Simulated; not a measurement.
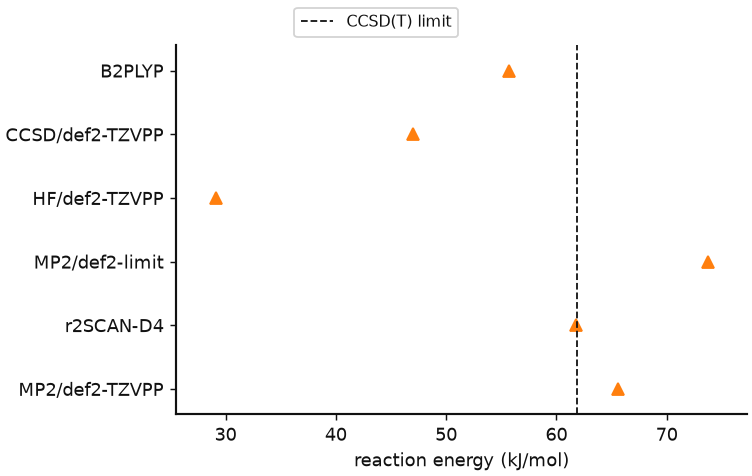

Electronic reaction energy of CH₃F₂OSb (C[O][Sb]([F])[F]) + H₂ ([H][H]) → SbHF₂ ([F][SbH][F]) + CH₄O (CO) (SMILES in brackets) at several levels (functionals in def2-TZVPP unless a basis is named), isolated molecules at PBE0-D4 triple-zeta geometries, minima by their frequencies, no zero-point or thermal terms. The line is frozen-core CCSD(T) at the basis limit (MP2 extrapolated from triple and quadruple zeta, plus CCSD(T) less MP2 in a smaller set). B2PLYP holds a correlation term that converges slowly with the basis, so part of the distance to the limit is basis error. No dispersion term is added to B2PLYP. The distance of CCSD/def2-TZVPP and MP2/def2-TZVPP to the limit includes basis error. Core potentials past Kr. The limit lies 8.1 kJ/mol from CCSD(T)/def2-TZVPP, so the line itself is uncertain by a part of that.

Q: Which level comes closest to the line (CCSD(T) limit), and which misses most?

A: Closest r2SCAN-D4 (61.7 kJ/mol), against 61.9 kJ/mol; farthest HF/def2-TZVPP (29.1 kJ/mol).

Q: What do zero-point energy and temperature add?

A: Zero-point change 16.9 kJ/mol; at 298.15 K and 1 bar the CCSD(T) limit plus thermal terms gives an enthalpy of reaction of 73.1 and a free energy of 62.5 kJ/mol (harmonic PBE0-D4 modes, ideal gas).

Note: outer-core shells are correlated without core-valence functions, which makes the correlated values less sure; spin-orbit coupling is left out, and with Sb it can shift these values; one conformer of each flexible molecule.
